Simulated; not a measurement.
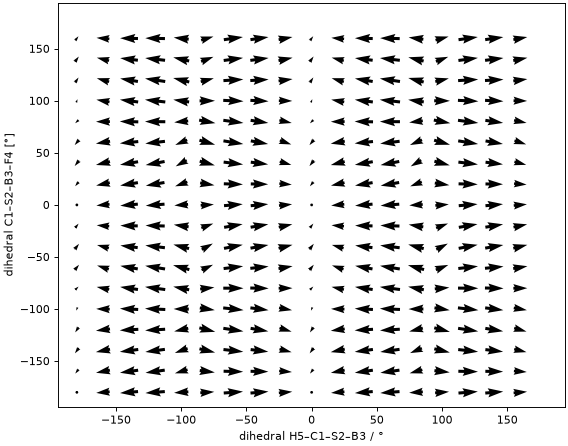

CH3BFS, SMILES [CH2+]SBF, charge +1. Coordinates scanned: (1) dihedral H5–C1–S2–B3; (2) dihedral C1–S2–B3–F4. Nothing is relaxed (all other coordinates rigid). Grid: 18 × 18 points; 164 points were computed and 160 follow by symmetry. Points are written as (first, second). These are results of an electronic-structure code, RHF/def2-TZVP, not measurements.

Drawn: arrows along the force (downhill), their lengths compressed.

> The arrows alone are given. Where are the wells?

The arrows converge at (−180°, 0°); (0°, 0°) (0.020 eV up); (−180°, −180°) (0.022 eV up); (0°, −180°) (0.044 eV up) (read from the interpolated surface).

The energy map of the same scan:

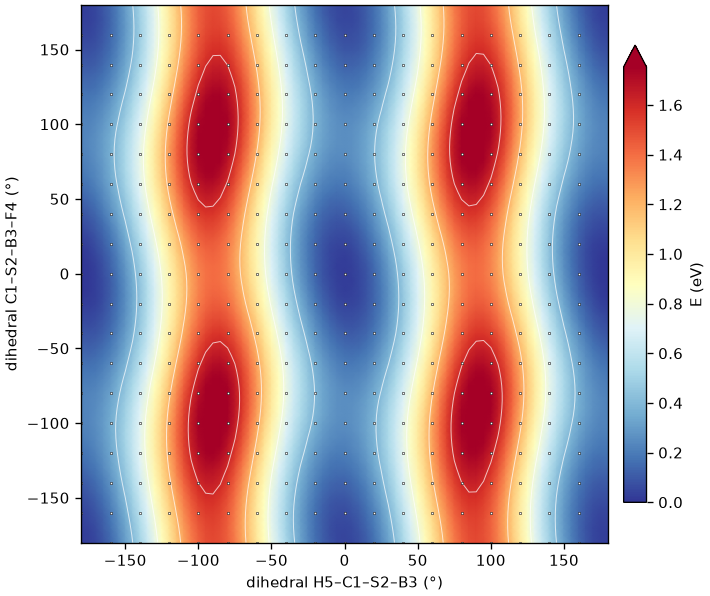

Energies are in eV, from the lowest grid point; between grid points the surface is interpolated.

Cost: the run behind this (7 atoms in its input) took 9.2 min (wall time) on one thread of Arm Neoverse V2. The host was shared with other jobs. The program was a development build.
